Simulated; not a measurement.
Input of the run:

```
crystal:
  lattice:
    - [3.6180013998, 0.0, 0.0]
    - [0.0, 3.6180013998, 3.6180013998]
    - [0.0, 0.0, 7.2360027996]
  atoms:
    - { symbol: Gd, position: [0.0, 0.0, 0.0], spin: 7.0 }
    - { symbol: Zn, position: [0.5, 0.5, 0.0] }
    - { symbol: Gd, position: [0.0, 0.0, 0.5], spin: -7.0 }
    - { symbol: Zn, position: [0.5, 0.5, 0.5] }
basis:
  ecutwfc: 420
  ecutrho_ratio: 4
kpoints:
  mp_grid: { grid: [4, 4, 4] }
hamiltonian:
  xc: pbe
  hubbard: { sites: [{ species: Gd, l: f, u_eff: 7.0 }] }
scf:
  occupations: { method: gaussian, width: 0.05 }
output:
  forces: true
  stress: true
  eigenvalues: true
  populations: true
  hubbard: { sites: [{ species: Gd, l: f }] }
magnetization:
  spin_polarized: true
```

Run as:
```bash
dft run input.yaml --threads 4 --pin off --max-ram 9216MiB --backend cpu --events-out ev --progress --plain --runs-dir out
```

How will the Gd f shell be filled?

Counting eigenvalues over 0.6 as filled, Gd (atom A) has 7 filled f states (f⁷), 7 up and 0 down; the eigenvalues sum to 7.0; Gd (atom B) has 7 filled f states (f⁷), 0 up and 7 down; the eigenvalues sum to 7.0.

The run may have settled in a state above the lowest, so this need not be the ground state. The k mesh is coarse for this system. Spin-orbit coupling is left out, which matters for Gd.

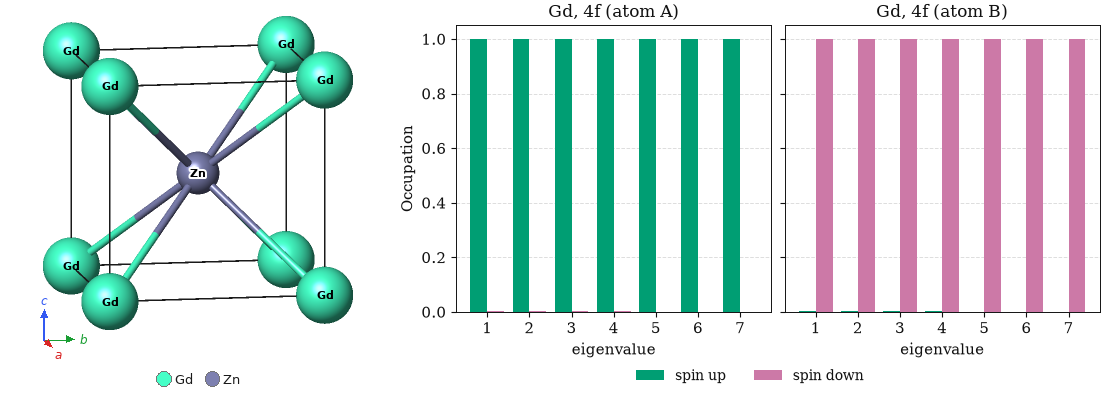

Eigenvalues of the local occupation matrix of the f shell, one panel for each unlike atom (Löwdin-orthogonalised atomic projectors). The structure is drawn too.

The PBE+U single point behind this (4 atoms in its input) took 5.4 s of wall time on 4 threads of Intel Xeon Platinum 8259CL (Skylake/Cascade Lake), with a peak memory of 0.66 GiB. The host was shared, so the time is rough. The program was a development build.
